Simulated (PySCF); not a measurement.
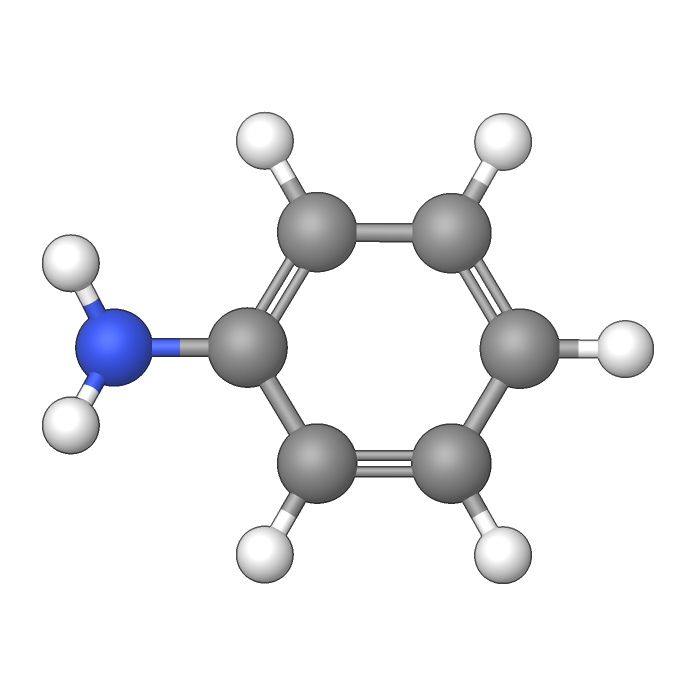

A ball-and-stick model of a molecule. Double and triple bonds are drawn as two and three sticks. Colours: nitrogen blue, carbon grey, hydrogen white.

The geometry was computed by an optimisation with PBE0-D3(BJ)/def2-SVP. No frequency run is at hand to confirm it as a minimum.

> Give the formula.

C₆H₇N, 14 atoms: 6 carbon, 7 hydrogen and 1 nitrogen.

> Give a SMILES string for it.

Nc1ccccc1

> Does it have rings?

Independent rings (smallest set): 1 of 6 members, 1 of them aromatic.

The parts below concern this one geometry. Atoms keep their numbers from picture to picture.

**Dipole moment**

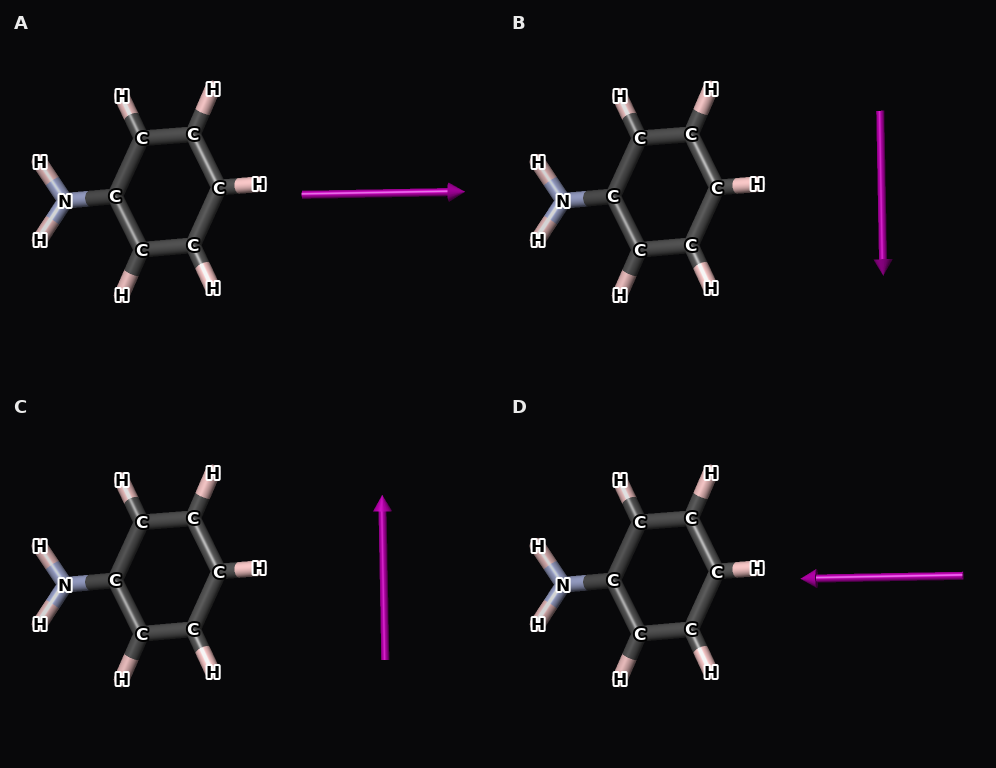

The same molecule four times, each with an arrow. No frequency run is at hand to confirm it as a minimum. Level of theory: PBE0/cc-pVTZ, gas phase (PySCF 2.14.0).

> Which arrow points along the dipole moment, from the negative to the positive end?

D. The dipole moment is 1.79 D.

**NMR shielding**

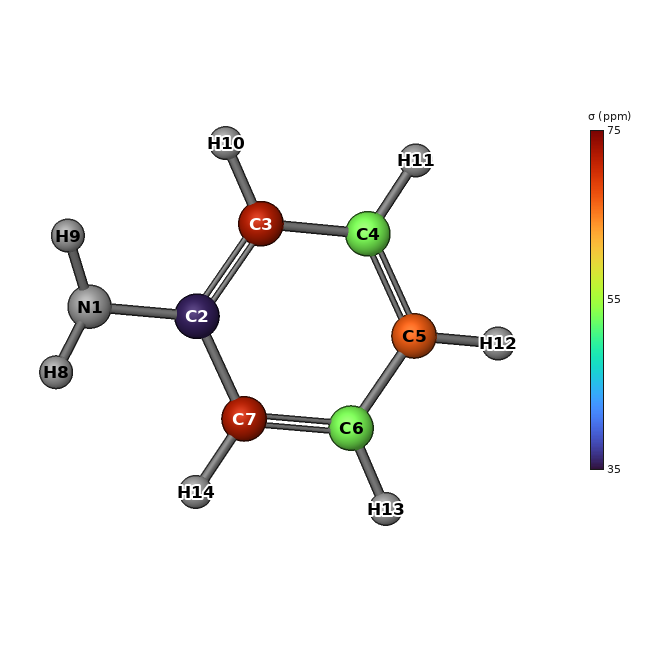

Atoms are coloured by their isotropic NMR shieldings (C only, the others grey). No frequency run is at hand to confirm it as a minimum. Properties computed with GIAO PBE0/cc-pVTZ NMR shielding, non-relativistic, gas phase (PySCF 2.14.0).

List the isotropic NMR shieldings of the C atoms.

| atom | σ (ppm) |
| --- | --- |
| C2 | 35.8 |
| C3 | 71.6 |
| C4 | 53.2 |
| C5 | 66.8 |
| C6 | 53.2 |
| C7 | 71.5 |

**Bond orders**

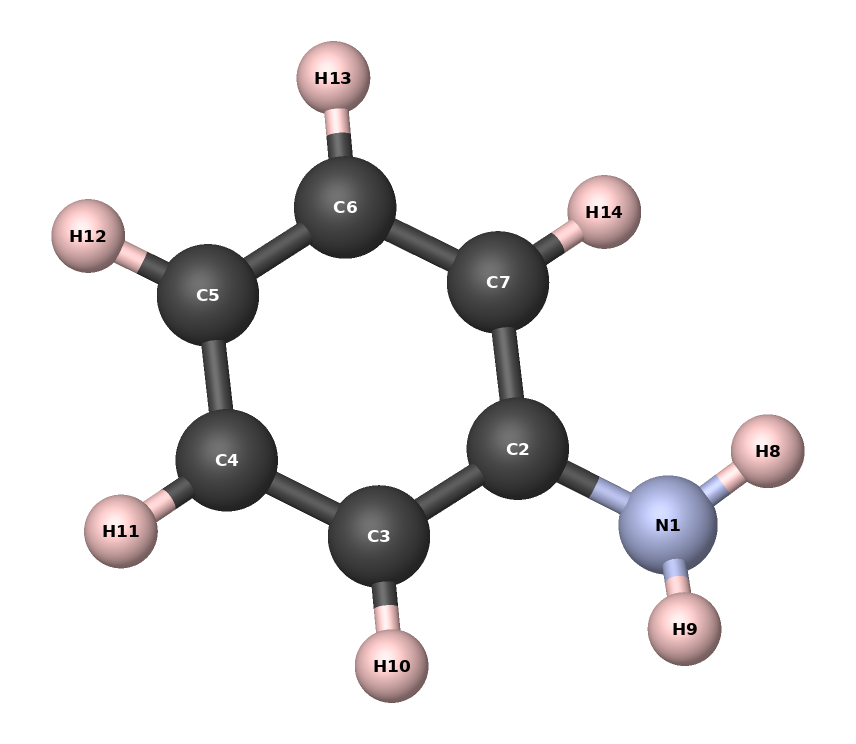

Every bond is drawn as one stick. No frequency run is at hand to confirm it as a minimum. Computed with PBE0/cc-pVDZ (PySCF 2.14.0).

List the Mayer bond orders of N1–C2, N1–H8, C2–C3, C4–C5, C5–H12, C3–C4, C4–H11, C3–H10 (one bond of each equivalent set).

```json
{"bond": "N1–C2", "Mayer order": "1.23", "length (Å)": "1.381"}
{"bond": "N1–H8", "Mayer order": "0.97", "length (Å)": "1.011"}
{"bond": "C2–C3", "Mayer order": "1.36", "length (Å)": "1.406"}
{"bond": "C4–C5", "Mayer order": "1.45", "length (Å)": "1.395"}
{"bond": "C5–H12", "Mayer order": "0.95", "length (Å)": "1.092"}
{"bond": "C3–C4", "Mayer order": "1.50", "length (Å)": "1.391"}
{"bond": "C4–H11", "Mayer order": "0.94", "length (Å)": "1.093"}
{"bond": "C3–H10", "Mayer order": "0.94", "length (Å)": "1.094"}
```

Wall time of the runs with 14 atoms in the input: PBE0/cc-pVDZ NMR shielding, 12 s; PBE0-D3(BJ)/def2-SVP geometry optimisation, 31 s; PBE0/cc-pVTZ NMR shielding, 42 s. They ran on one thread (processor not recorded). Each time covers all that its run computed.
